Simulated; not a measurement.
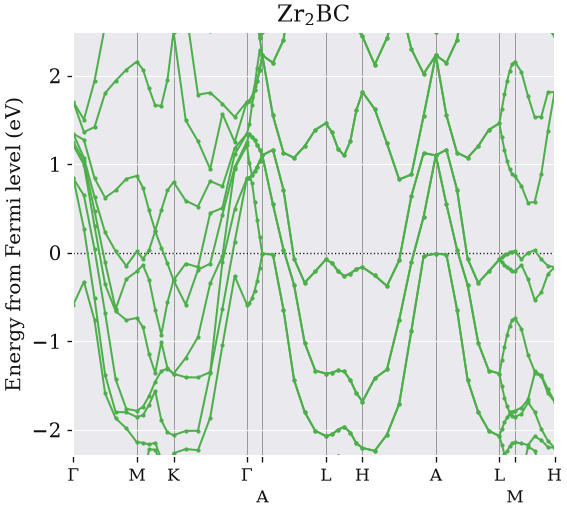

Band structure. Energies are counted from the Fermi level. The path runs straight from each named point to the next. The path has few k points, so lines between them are rough.

**What lattice type does the k path imply?**

A hexagonal (primitive) lattice: the path Γ–M–K–Γ–A–L–H–A–L–M–H runs through the special points of its Brillouin zone.

The material is Zr2BC, space group P6_3/mmc, 8 atoms in the cell, a structure borrowed from another compound.

Level of theory: DFT with PBE, PAW plane waves, no spin polarisation, 13×13×3 k mesh, 420 eV cutoff, Fermi-Dirac smearing of 0.1 eV.

**Metal, semiconductor or insulator?**

A metal: bands cross the Fermi level along this path.

**Which levels at L lie nearest to the Fermi level?**

At L the nearest levels lie 0.08 eV below and 1.46 eV above the Fermi level.

The structure was built from a prototype or by substitution, so it need not be a known phase. The atoms aren't at rest in this cell (largest force 7.4 eV/Å), so the relaxed material can differ. The cell is at 84 GPa in this functional.

Run time: the run behind this (8 atoms in its input) needed 91 s on one thread (processor not recorded). The program was a development build.
